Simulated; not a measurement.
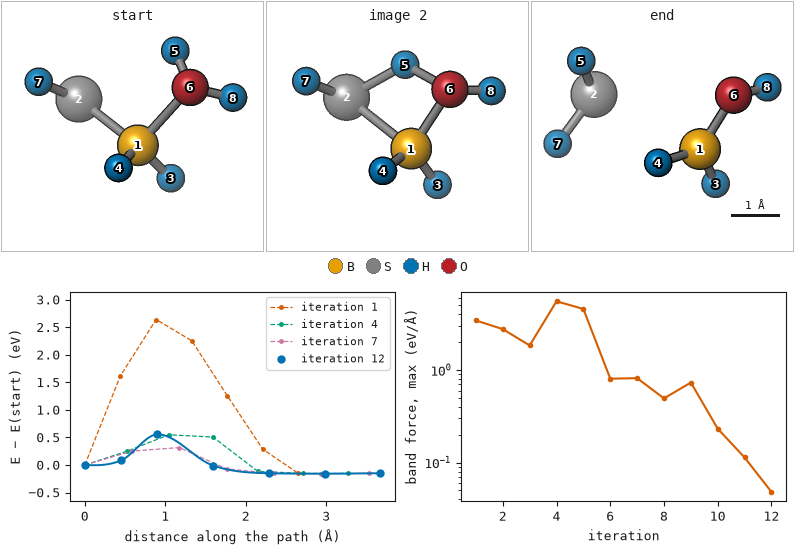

A search for the minimum-energy path of BH5SO by the nudged elastic band. Images are numbered from 0 (start) to 6 (end). The plot follows the band through its iterations. A ball-and-stick model, seen at a tilt.

The calculation used RKS PBE0-D4/def2-SVP.

Input
```yaml
crystal:
  periodic: [false, false, false]
  atoms:
    - {symbol: B, position_ang: [-0.090717, -0.405499, -0.529171]}
    - {symbol: S, position_ang: [1.590400, 0.410733, -0.485855]}
    - {symbol: H, position_ang: [0.007099, -1.593719, -0.372590]}
    - {symbol: H, position_ang: [-0.852029, -0.011966, -1.361999]}
    - {symbol: H, position_ang: [-0.054827, 0.551540, 1.367509]}
    - {symbol: O, position_ang: [-0.809549, 0.111544, 0.939353]}
    - {symbol: H, position_ang: [1.258471, 1.591403, -1.032728]}
    - {symbol: H, position_ang: [-1.048747, -0.654135, 1.475481]}
basis:
  gaussian: {orbitals: def2-SVP}
hamiltonian: {xc: pbe0, dispersion: d4}
neb:
  images: 5
  climbing: true
  max_iterations: 40
  initial_path: idpp
  final_atoms:
    - {symbol: B, position_ang: [-0.824225, -0.609499, -0.308597]}
    - {symbol: S, position_ang: [1.828027, 0.793561, 0.215881]}
    - {symbol: H, position_ang: [-0.226369, -1.596191, -0.641979]}
    - {symbol: H, position_ang: [-1.045851, 0.288569, -1.069486]}
    - {symbol: H, position_ang: [1.016044, 1.822033, 0.503270]}
    - {symbol: O, position_ang: [-1.392624, -0.520334, 0.917516]}
    - {symbol: H, position_ang: [1.851781, 1.102884, -1.089298]}
    - {symbol: H, position_ang: [-1.206681, -1.281122, 1.472694]}
```

Run as
```bash
dft run in.yaml --threads 2 --pin off --events-out ev --progress --plain --max-ram 4352MiB
```

How did the profile develop, and is the result final?

Answer. The run is converged, with reservations. The band converged in 12 iterations. The largest component of the band force went from 3.4 to 0.048 eV/Å. The climbing image converged on the top of the path. Its curvatures weren't checked. The largest force component is 0.29 eV/Å at the start and 0.39 eV/Å at the end; unless such forces sit on atoms held in place, that end is no minimum, and the barrier measured from it can be far off. The first iteration put the highest image at 2.64 eV. The highest point, image 2, lies 0.55 eV above the start and 0.71 eV above the end; the end is at −0.15 eV relative to the start. Image 5 lies below both ends, at −0.16 eV, so an end isn't at the bottom of its valley.

The run took 2.1 min on 2 threads of Intel Xeon Platinum 8488C (shared host).
